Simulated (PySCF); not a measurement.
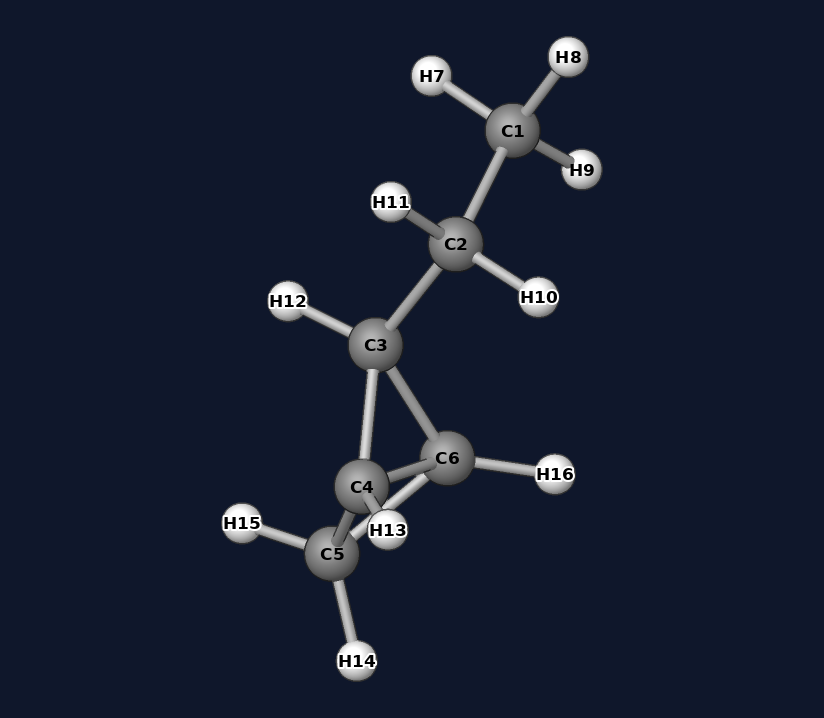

The questions are on IAO charges. The computed structure is the end point of a PBE0-D3(BJ)/def2-SVP optimisation. No frequency run is at hand to confirm it as a minimum. Method: PBE0/pcSseg-1 in acetone (IEF-PCM) (PySCF 2.14.0).

Give the IAO charges atom by atom.

```tsv
atom	value (e)
C1	−0.41
C2	−0.25
C3	−0.11
C4	−0.17
C5	−0.27
C6	−0.17
H7	0.14
H8	0.14
H9	0.14
H10	0.13
H11	0.14
H12	0.12
H13	0.16
H14	0.15
H15	0.13
H16	0.16
```

The PBE0/pcSseg-1 NMR shielding run behind this (16 atoms in its input) took 49 s of wall time on one thread (processor not recorded).
